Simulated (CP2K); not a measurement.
**GFN1-xTB run of BNH6 (SMILES [BH3-][NH3+])**

What is the vertical singlet–triplet gap of BNH6 at GFN1-xTB? 

The calculation is run with CP2K 2026.2.

4 further runs of the same task are left out: 2 that didn't finish, 2 set aside as unsound or not needed.

## 1. The system as given

BNH6: 8 atoms, total charge 0, spin state singlet. SMILES: `[BH3-][NH3+]`. The shape is that of a PBE0-D4/def2-TZVP optimisation.

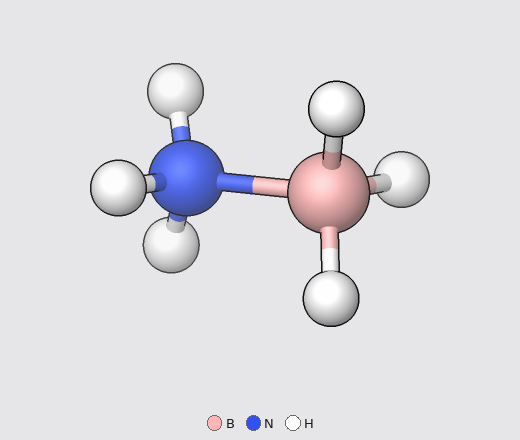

Viewed from a chosen angle; boron pink, nitrogen blue, hydrogen white.

## 2. The energy at GFN1-xTB

Input file molecule.xyz:

```xyz
8

B     -0.191300     0.250800    -0.775400
N      0.206500    -0.255100     0.731700
H     -0.078200    -0.728400    -1.481000
H     -1.332600     0.649700    -0.687200
H      0.604400     1.126600    -1.038400
H      0.140800     0.507000     1.398700
H      1.156600    -0.611300     0.755300
H     -0.414000    -0.996500     1.040500
```

Input file qs.inp:

```
&FORCE_EVAL
   METHOD Quickstep
   &DFT
      CHARGE 0
      MULTIPLICITY 1
      # Quickstep
      &QS
         METHOD XTB
         EPS_DEFAULT 1.0E-10
         &XTB
            GFN_TYPE 1
            CHECK_ATOMIC_CHARGES F
         &END XTB
      &END QS
      # no periodic images
      &POISSON
         PERIODIC NONE
         POISSON_SOLVER ANALYTIC
      &END POISSON
      # SCF settings
      &SCF
         SCF_GUESS ATOMIC
         EPS_SCF 1.0E-06
         MAX_SCF 100
         &DIAGONALIZATION
            ALGORITHM STANDARD
         &END DIAGONALIZATION
         &MIXING
            METHOD BROYDEN_MIXING
            ALPHA 0.2
            NBUFFER 8
         &END MIXING
      &END SCF
      # extra output
      &PRINT
         &MOMENTS
            PERIODIC F
            REFERENCE COM
            MAX_MOMENT 1
         &END MOMENTS
         &MO ON
            ENERGIES T
            OCCUPATION_NUMBERS T
            NDIGITS 6
            &EACH
               QS_SCF 0
            &END EACH
            ADD_LAST NUMERIC
         &END MO
         &HIRSHFELD OFF
         &END HIRSHFELD
      &END PRINT
   &END DFT
   # atoms, cell and kinds
   &SUBSYS
      # vacuum box
      &CELL
         ABC [angstrom] 14.5 14.1 14.9
         PERIODIC NONE
      &END CELL
      &TOPOLOGY
         COORD_FILE_NAME molecule.xyz
         COORD_FILE_FORMAT XYZ
         &CENTER_COORDINATES
         &END CENTER_COORDINATES
      &END TOPOLOGY
   &END SUBSYS
&END FORCE_EVAL

&GLOBAL
   PROJECT qs
   RUN_TYPE ENERGY
   PRINT_LEVEL MEDIUM
&END GLOBAL
```

Launch:

```console
$ OMP_NUM_THREADS=1 cp2k.psmp -i qs.inp -o qs.out
```

Log:

```text
CP2K| version string:                                       CP2K version 2026.2
[...]
 GLOBAL| Method name                                                        CP2K
[...]
 GLOBAL| Run type                                                         ENERGY
[...]
                             - Atoms:                                          8
[...]
                             - Spherical basis functions:                     20
[...]
 Number of electrons:                                                         14
[...]
     1 NoMix/Diag. 0.20E+00    0.0     0.11269108        -7.8105733043 -7.81E+00
[...]
    13 Broy./Diag. 0.20E+00    0.0     0.00000074        -7.8222581740  3.93E-06
  *** SCF run converged in    13 steps ***
[...]
 TB_DIPOLE| Moment [Debye]          1.10866559      -1.40962640       4.19952020
 TB_DIPOLE| Derivative [a.u.]       0.00000000       0.00000000       0.00000000
[...]
 ENERGY| Total FORCE_EVAL ( QS ) energy [hartree]             -7.822258174047091
[...]
```

Run time: 1.1 s. Hardware: 1 thread of Intel Xeon Platinum 8259CL at 2.50GHz (Skylake/Cascade Lake), shared host; peak memory 0.19 GiB.

## 3. The triplet

molecule.xyz is that of step 2.

Input file run.inp:

```
&GLOBAL
   PROJECT_NAME run
   RUN_TYPE ENERGY
   PRINT_LEVEL MEDIUM
&END GLOBAL
&FORCE_EVAL
   METHOD QUICKSTEP
   &DFT
      CHARGE 0
      MULTIPLICITY 3
      LSD T
      &QS
         METHOD XTB
         EPS_DEFAULT 1.0E-10
         &XTB
            GFN_TYPE 1
            CHECK_ATOMIC_CHARGES F
         &END XTB
      &END QS
      &POISSON
         PERIODIC NONE
         POISSON_SOLVER ANALYTIC
      &END POISSON
      &SCF
         SCF_GUESS ATOMIC
         EPS_SCF 1.0E-06
         MAX_SCF 40
         &OT ON
            MINIMIZER CG
            PRECONDITIONER FULL_SINGLE_INVERSE
         &END OT
         &OUTER_SCF
            EPS_SCF 1.0E-06
            MAX_SCF 10
         &END OUTER_SCF
      &END SCF
      &PRINT
         &MOMENTS
            PERIODIC F
            REFERENCE COM
            MAX_MOMENT 1
         &END MOMENTS
         &MO_CUBES
            NLUMO 3
            NHOMO -1
            WRITE_CUBE F
         &END MO_CUBES
         &HIRSHFELD OFF
         &END HIRSHFELD
      &END PRINT
   &END DFT
   &SUBSYS
      &CELL
         ABC [angstrom] 14.5 14.1 14.9
         PERIODIC NONE
      &END CELL
      &TOPOLOGY
         COORD_FILE_NAME molecule.xyz
         COORD_FILE_FORMAT XYZ
         &CENTER_COORDINATES
         &END CENTER_COORDINATES
      &END TOPOLOGY
   &END SUBSYS
&END FORCE_EVAL
```

Launch:

```console
$ OMP_NUM_THREADS=1 cp2k.psmp -i run.inp -o run.out
```

Log:

```text
CP2K| version string:                                       CP2K version 2026.2
[...]
 GLOBAL| Method name                                                        CP2K
[...]
 GLOBAL| Run type                                                         ENERGY
[...]
                             - Atoms:                                          8
[...]
                             - Spherical basis functions:                     20
[...]
 Number of electrons:                                                          8
[...]
     1 OT CG       0.80E-01    0.0     0.03210839        -7.4970541307 -7.50E+00
[...]
     7 OT CG       0.29E+00    0.0     0.00000092        -7.5245355508 -4.10E-11
  *** SCF run converged in     7 steps ***
[...]
 TB_DIPOLE| Moment [Debye]         -0.66744981       0.41276054      -0.70292449
 TB_DIPOLE| Derivative [a.u.]       0.00000000       0.00000000       0.00000000
[...]
 ENERGY| Total FORCE_EVAL ( QS ) energy [hartree]             -7.524535550834581
[...]
```

Wall time 2.4 s (1 thread of Intel Xeon Platinum 8259CL at 2.50GHz (Skylake/Cascade Lake), shared host); peak memory 0.2 GiB.

## 4. Summary of results

Level: GFN1-xTB.

| quantity | value |
| --- | --- |
| singlet: total energy | -7.82226 Eh |
| singlet: dipole moment (from atomic charges alone) | 4.57 D |
| singlet: HOMO energy | -10.92 eV |
| singlet: dispersion energy | -3.63 kJ/mol |
| triplet: total energy | -7.52454 Eh |
| triplet: dipole moment (from atomic charges alone) | 1.05 D |
| triplet: HOMO energy (highest over α and β) | -3.16 eV |
| triplet: dispersion energy | -3.63 kJ/mol |
| vertical energy of the triplet above the singlet | 8.101 eV |

In words: The method runs without spin polarisation, so open shells lack the exchange term that lowers high spin: such gaps come out too high and can have the wrong sign. At this shape the triplet lies 8.10 eV (782 kJ/mol) above the singlet. The dipole (singlet) comes from point charges on the atoms alone, without atomic dipoles, so it is partial. The dipole (triplet) comes from point charges on the atoms alone, without atomic dipoles, so it is partial.
